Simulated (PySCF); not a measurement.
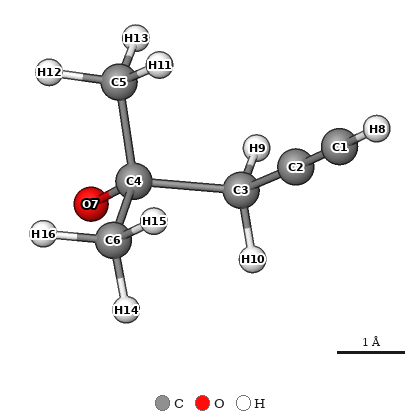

Fig. 1: The structure (ball-and-stick view, seen at a tilt; atoms are numbered from 1 in the order of the input).

**Spin–spin coupling calculation of C6H9O (charge −1)**

The run: spin–spin coupling calculation of C6H9O, charge −1, SMILES C#CCC(C)(C)[O-]. Method and program: X3LYP/cc-pVDZ indirect spin-spin coupling, non-relativistic, gas phase (PySCF 2.14.0).

The geometry comes from this level: GFN2-xTB. It belongs to a series of runs on one base structure; here: X3LYP/cc-pVDZ; aux def2-universal-jkfit; level_shift 0.2. Figures and captions count atoms from 1; the log counts them from 0 in places.

Output
```
final grid: 126808 points
cycle   1  E = -308.8239552855  dE =  8.353e-01  |g| = 1.016e+00  |ddm| = 7.524e+00
cycle   2  E = -308.6872633043  dE =  1.367e-01  |g| = 1.387e+00  |ddm| = 5.604e+00
cycle   3  E = -309.0351431290  dE = -3.479e-01  |g| = 2.818e-01  |ddm| = 2.470e+00
cycle   4  E = -309.0552437455  dE = -2.010e-02  |g| = 7.103e-02  |ddm| = 8.332e-01
cycle   5  E = -309.0568062554  dE = -1.563e-03  |g| = 2.307e-02  |ddm| = 2.243e-01
cycle   6  E = -309.0569977990  dE = -1.915e-04  |g| = 1.377e-02  |ddm| = 7.708e-02
cycle   7  E = -309.0570519369  dE = -5.414e-05  |g| = 5.628e-03  |ddm| = 3.579e-02
cycle   8  E = -309.0570639242  dE = -1.199e-05  |g| = 1.330e-03  |ddm| = 2.052e-02
cycle   9  E = -309.0570658780  dE = -1.954e-06  |g| = 7.453e-04  |ddm| = 7.986e-03
cycle  10  E = -309.0570664217  dE = -5.437e-07  |g| = 3.521e-04  |ddm| = 4.115e-03
cycle  11  E = -309.0570665742  dE = -1.525e-07  |g| = 1.894e-04  |ddm| = 2.250e-03
cycle  12  E = -309.0570666198  dE = -4.559e-08  |g| = 9.090e-05  |ddm| = 1.269e-03
cycle  13  E = -309.0570666313  dE = -1.155e-08  |g| = 5.403e-05  |ddm| = 6.509e-04
cycle  14  E = -309.0570666345  dE = -3.196e-09  |g| = 3.218e-05  |ddm| = 3.466e-04
cycle  15  E = -309.0570666355  dE = -9.073e-10  |g| = 1.737e-05  |ddm| = 1.854e-04
level shift removed, Fock matrix diagonalised once more
converged SCF energy = -309.0570666355

Indirect spin-spin couplings (Hz)
  i      j    bonds     total        FC       PSO       DSO        SD
  0 C    1 C    1    131.815   127.660     4.034     0.121         -
  0 C    2 C    2     -0.457     0.006    -0.332    -0.131         -
  0 C    3 C    3      1.665     1.720    -0.024    -0.031         -
  0 C    4 C    4      0.175     0.211    -0.020    -0.016         -
  0 C    5 C    4      0.174     0.210    -0.020    -0.016         -
  0 C    7 H    1    204.209   204.463    -0.853     0.600         -
  0 C    8 H    3      5.685     5.617     0.486    -0.417         -
  0 C    9 H    3      5.685     5.616     0.487    -0.417         -
  1 C    2 C    1     66.440    68.530    -2.336     0.247         -
  1 C    3 C    2     -1.947    -1.950    -0.070     0.073         -
  1 C    4 C    3     -0.265    -0.280    -0.033     0.048         -
  1 C    5 C    3     -0.267    -0.282    -0.033     0.048         -
  1 C    6 O    3     -1.915    -2.051     0.099     0.037         -
  1 C    7 H    2     21.749    18.646     4.261    -1.158         -
  1 C    8 H    2     -6.831    -6.580    -0.196    -0.055         -
  1 C    9 H    2     -6.858    -6.607    -0.197    -0.054         -
  1 C   10 H    4      0.710     0.494    -0.252     0.468         -
  1 C   11 H    4      0.213     0.251     0.198    -0.235         -
  1 C   14 H    4      0.710     0.493    -0.252     0.469         -
  1 C   15 H    4      0.213     0.250     0.198    -0.235         -
  2 C    3 C    1     35.877    35.930    -0.357     0.304         -
  2 C    4 C    2     10.236    10.306    -0.117     0.047         -
  2 C    5 C    2     10.248    10.319    -0.117     0.047         -
  2 C    6 O    2     -8.803    -9.896     1.100    -0.007         -
  2 C    7 H    3      1.948     2.074     0.346    -0.472         -
  2 C    8 H    1    155.861   154.083     0.753     1.025         -
  2 C    9 H    1    155.827   154.048     0.754     1.025         -
  2 C   10 H    3      0.074     0.030    -0.102     0.145         -
  2 C   11 H    3      5.839     5.962     0.250    -0.372         -
  2 C   12 H    3      2.267     2.221    -0.073     0.119         -
  2 C   13 H    3      2.260     2.214    -0.073     0.119         -
  2 C   14 H    3      0.078     0.034    -0.102     0.145         -
  2 C   15 H    3      5.832     5.954     0.250    -0.372         -
  3 C    4 C    1     51.330    51.652    -0.597     0.276         -
  3 C    5 C    1     51.343    51.665    -0.597     0.276         -
  3 C    6 O    1     16.792    10.765     6.167    -0.139         -
  3 C    7 H    4     -0.939    -0.842     0.098    -0.195         -
  3 C    8 H    2     -2.834    -3.006    -0.039     0.211         -
  3 C    9 H    2     -2.834    -3.006    -0.039     0.211         -
  3 C   10 H    2     -1.584    -1.640    -0.053     0.110         -
  3 C   11 H    2     -1.732    -1.814    -0.021     0.104         -
  3 C   12 H    2     -2.364    -2.411    -0.059     0.106         -
  3 C   13 H    2     -2.369    -2.415    -0.059     0.106         -
  3 C   14 H    2     -1.589    -1.646    -0.054     0.110         -
  3 C   15 H    2     -1.736    -1.819    -0.022     0.104         -
  4 C    5 C    2     11.361    11.455    -0.124     0.029         -
  4 C    6 O    2     -6.013    -6.958     0.934     0.011         -
  4 C    8 H    3      2.491     2.432    -0.040     0.099         -
  4 C    9 H    3      3.497     3.635     0.263    -0.401         -
  4 C   10 H    1    122.310   120.606     0.869     0.835         -
  4 C   11 H    1    129.779   128.071     0.909     0.800         -
  4 C   12 H    1    130.308   128.629     0.868     0.812         -
  4 C   13 H    3      5.852     5.998     0.271    -0.417         -
  4 C   14 H    3      0.164     0.108    -0.054     0.109         -
  4 C   15 H    3      2.102     2.070    -0.024     0.056         -
  5 C    6 O    2     -6.012    -6.957     0.934     0.011         -
  5 C    8 H    3      3.498     3.636     0.263    -0.401         -
  5 C    9 H    3      2.480     2.421    -0.040     0.099         -
  5 C   10 H    3      0.162     0.107    -0.053     0.109         -
  5 C   11 H    3      2.103     2.071    -0.024     0.056         -
  5 C   12 H    3      5.853     6.000     0.271    -0.417         -
  5 C   13 H    1    130.343   128.665     0.867     0.812         -
  5 C   14 H    1    122.242   120.537     0.869     0.835         -
  5 C   15 H    1    129.900   128.193     0.907     0.800         -
  6 O    7 H    5      0.525     0.173     0.199     0.152         -
  6 O    8 H    3     -0.309    -0.230    -0.058    -0.021         -
  6 O    9 H    3     -0.309    -0.230    -0.058    -0.021         -
  6 O   10 H    3     -1.931    -2.343     0.132     0.280         -
  6 O   11 H    3     -0.267    -0.240    -0.066     0.039         -
  6 O   12 H    3     -0.256    -0.274     0.001     0.017         -
  6 O   13 H    3     -0.257    -0.275     0.000     0.018         -
  6 O   14 H    3     -1.936    -2.349     0.132     0.280         -
  6 O   15 H    3     -0.267    -0.239    -0.066     0.039         -
  7 H    8 H    4     -3.338    -2.835     1.030    -1.534         -
  7 H    9 H    4     -3.336    -2.832     1.031    -1.534         -
  7 H   11 H    6     -0.284     0.008     0.559    -0.851         -
  7 H   12 H    6     -0.292    -0.012     0.478    -0.759         -
  7 H   13 H    6     -0.292    -0.012     0.478    -0.758         -
  7 H   15 H    6     -0.284     0.008     0.559    -0.851         -
  8 H    9 H    2    -12.549   -12.428     1.683    -1.805         -
  8 H   10 H    4     -0.211    -0.166     0.255    -0.300         -
  8 H   11 H    4     -0.420     0.001     1.012    -1.432         -
  8 H   12 H    4      0.452    -0.103    -1.047     1.602         -
  8 H   13 H    4     -0.392     0.031     1.022    -1.445         -
  8 H   14 H    4     -0.266     0.206     1.039    -1.510         -
  8 H   15 H    4      0.920     1.483     1.251    -1.815         -
  9 H   10 H    4     -0.265     0.207     1.039    -1.511         -
  9 H   11 H    4      0.925     1.488     1.252    -1.815         -
  9 H   12 H    4     -0.387     0.035     1.022    -1.445         -
  9 H   13 H    4      0.447    -0.107    -1.046     1.601         -
  9 H   14 H    4     -0.214    -0.168     0.256    -0.301         -
  9 H   15 H    4     -0.425    -0.004     1.012    -1.433         -
 10 H   11 H    2     -8.257    -7.944     1.913    -2.226         -
 10 H   12 H    2     -8.418    -8.120     1.867    -2.165         -
 10 H   14 H    4      0.866     0.333    -1.267     1.799         -
 10 H   15 H    4     -0.165    -0.103     0.286    -0.348         -
 11 H   12 H    2     -9.726    -9.459     1.916    -2.183         -
 11 H   13 H    4     -0.367     0.087     1.046    -1.500         -
 11 H   14 H    4     -0.164    -0.102     0.285    -0.347         -
 11 H   15 H    4      0.429    -0.029    -0.923     1.381         -
 12 H   13 H    4      2.012     2.592     1.273    -1.853         -
 12 H   15 H    4     -0.367     0.087     1.045    -1.498         -
 13 H   14 H    2     -8.440    -8.144     1.865    -2.162         -
 13 H   15 H    2     -9.678    -9.407     1.919    -2.190         -
 14 H   15 H    2     -8.252    -7.938     1.913    -2.226         -
```

The run was set up as follows.

Input
```
{"job": {"kind": "j", "xc": "X3LYP", "basis": "cc-pVDZ", "scf": {"aux": "def2-universal-jkfit", "level_shift": 0.2}}, "charge": -1, "multiplicity": 1}
C     -2.366367     0.302104    -1.402612
C     -1.732020     0.062510    -0.408424
C     -0.936173    -0.214142     0.744506
C      0.684442    -0.163680     0.530183
C      0.972831     1.270382    -0.046587
C      0.972508    -1.179232    -0.634921
O      1.301331    -0.430793     1.640448
H     -2.904077     0.513073    -2.280309
H     -1.152972     0.507234     1.536702
H     -1.154186    -1.216054     1.123143
H      0.385171     1.469241    -0.943098
H      2.033059     1.353459    -0.283429
H      0.736552     2.016946     0.710596
H      0.734453    -2.188055    -0.299995
H      0.384965    -0.948427    -1.523652
H      2.032886    -1.145622    -0.883482
```

The first line tells a small driver script what to run in PySCF; the rest is the geometry in Å.

Run as:
```bash
OMP_NUM_THREADS=1 python <driver script> task.json out
```

Summary

- outcome: converged
- total energy: −309.057067 hartree
- HOMO: 0.61 eV
- LUMO: 5.65 eV
- hardware: 1 CPU thread, shared host
- wall time: 66 s
- peak memory: 0.78 GiB

Settings noted for this run: X3LYP/cc-pVDZ; aux def2-universal-jkfit; level_shift 0.2. The highest filled orbital lies above zero: either the extra electron isn't bound at this level, or the self-interaction error of the functional lifts the level.
